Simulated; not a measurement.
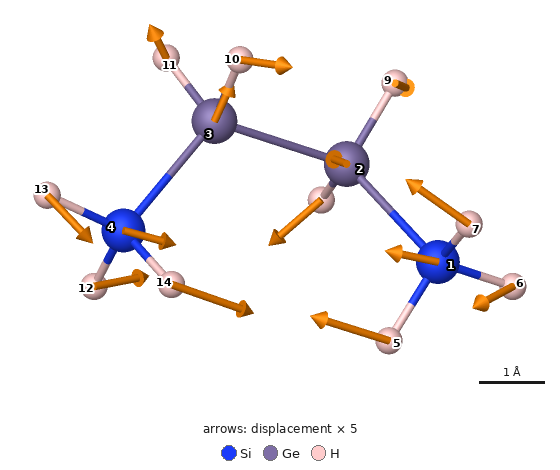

A relaxation of Ge2Si2H10. The starting structure is drawn; orange arrows show the displacements, magnified 5 times. The two geometries are superimposed by the best rigid fit.

The picture is a ball-and-stick view, seen at a tilt.

The start comes from GFN2-xTB.

All numbers below come from RKS PBE0-D4/def2-TZVP.

Input
```yaml
crystal:
  periodic: [false, false, false]
  atoms:
    - {symbol: Si, position_ang: [-1.901840, 1.724510, -0.447790]}
    - {symbol: Ge, position_ang: [-0.379420, 0.992340, 1.173870]}
    - {symbol: Ge, position_ang: [1.473750, -0.363450, 0.451260]}
    - {symbol: Si, position_ang: [1.011290, -2.235930, -0.874800]}
    - {symbol: H, position_ang: [-2.440230, 0.566630, -1.167310]}
    - {symbol: H, position_ang: [-3.017770, 2.463980, 0.139580]}
    - {symbol: H, position_ang: [-1.230920, 2.587340, -1.422060]}
    - {symbol: H, position_ang: [-1.104430, 0.206730, 2.253330]}
    - {symbol: H, position_ang: [0.150960, 2.139130, 2.015320]}
    - {symbol: H, position_ang: [2.440670, 0.561780, -0.267780]}
    - {symbol: H, position_ang: [2.321100, -0.717980, 1.659870]}
    - {symbol: H, position_ang: [0.149870, -3.173160, -0.151280]}
    - {symbol: H, position_ang: [2.227980, -2.938740, -1.278280]}
    - {symbol: H, position_ang: [0.298980, -1.813180, -2.083920]}
basis:
  gaussian: {orbitals: def2-TZVP}
hamiltonian: {xc: pbe0, dispersion: d4}
relax: {f_tol: 0.005, max_steps: 150}
```

Launched with:
```bash
dft run in.yaml --threads 4 --pin off --events-out ev --progress --plain --max-ram 11315MiB
```

Question: Describe the change and its energy.

Answer: Over 11 geometry steps the energy falls by 0.165 eV. Largest force component: 0.47 eV/Å at the start, 0.0037 eV/Å at the end. The forces were under the threshold at step 7 (counted from 0), but the run went on from there. H14 moves most after the best rigid fit: 0.31 Å. Largest moves by element: H 0.31 Å, Si 0.18 Å, Ge 0.15 Å. Some distances before and after: Ge3–Si4 2.341 → 2.378 Å, Si1–H6 1.462 → 1.487 Å, Si1–H5 1.466 → 1.487 Å, Ge2–H8 1.519 → 1.541 Å. Bond angles that change, for instance: H8–Ge2–H9 99.4° → 107.8°, Si1–Ge2–Ge3 118.0° → 110.0°. The run took 65 s on 4 threads of Arm Neoverse V2 (shared host).
